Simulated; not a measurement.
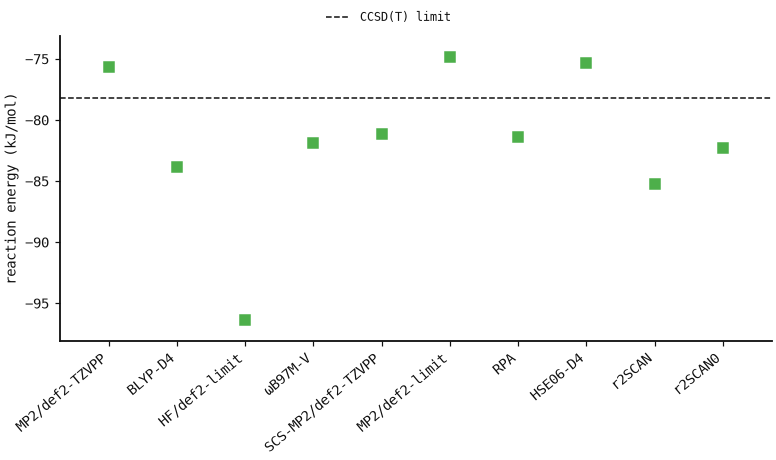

Electronic reaction energy of SnSiNH₇ (N[SiH2][SnH3]) + HF (F) → SnSiH₅F (F[SiH2][SnH3]) + NH₃ (N) (SMILES in brackets) at several levels (functionals in def2-TZVPP unless a basis is named), isolated molecules at PBE0-D4 triple-zeta geometries, minima by their frequencies, no zero-point or thermal terms. The line is frozen-core CCSD(T) at the basis limit (MP2 extrapolated from triple and quadruple zeta, plus CCSD(T) less MP2 in a smaller set). RPA holds a correlation term that converges slowly with the basis, so part of the distance to the limit is basis error. No dispersion term is added to r2SCAN and r2SCAN0. The distance of MP2/def2-TZVPP and SCS-MP2/def2-TZVPP to the limit includes basis error. Core potentials past Kr.

### Which level comes closest to the line (CCSD(T) limit), and which misses most?

Closest MP2/def2-TZVPP (−75.6 kJ/mol), against −78.2 kJ/mol; farthest HF/def2-limit (−96.4 kJ/mol).

### Give the values.

```tsv
level	kJ/mol	less CCSD(T) limit
MP2/def2-TZVPP	−75.6	2.6
BLYP-D4	−83.9	−5.7
HF/def2-limit	−96.4	−18.2
ωB97M-V	−81.9	−3.7
SCS-MP2/def2-TZVPP	−81.1	−3.0
MP2/def2-limit	−74.9	3.3
RPA	−81.4	−3.2
HSE06-D4	−75.3	2.8
r2SCAN	−85.2	−7.0
r2SCAN0	−82.3	−4.1
CCSD(T) limit	−78.2	0.0
```

Known limits of this run: outer-core shells are correlated without core-valence functions, which makes the correlated values less sure; spin-orbit coupling is left out, and with Sn it can shift these values.
